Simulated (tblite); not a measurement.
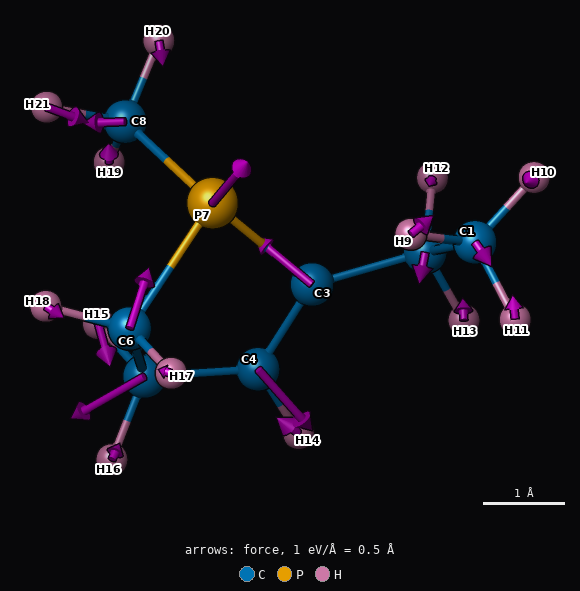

Starting geometry of C₇H₁₃P with the computed forces as purple arrows. A ball-and-stick model, seen face on.

These are results of GFN2-xTB geometry optimisation, gas phase (tblite), not measurements. 

Q: What follows when this structure is relaxed?

A: It isn't relaxed: the largest force vector, on the P atom, is 2.76 eV/Å. The final displacements have little in common with the starting forces (cosine between the two patterns 0.21). The atom that moves furthest after the best rigid fit is an H atom (0.73 Å). Largest moves by element: H 0.73 Å, P 0.28 Å, C 0.25 Å. Near-neighbour distances that change, for instance: C–H 1.145 → 1.095 Å, C–P 1.905 → 1.868 Å, C–H 1.114 → 1.081 Å, C–P 1.872 → 1.840 Å. Among the angles between lasting bonds that change: C–P–C 111.8° → 97.0°, C–C–P 94.6° → 108.8°, C–C–P 105.0° → 113.2°. Groups turn about C–C by about 40°, C–C by about 30°, C–C by about 25°. After 87 geometry steps the energy has fallen by 1.007 eV.
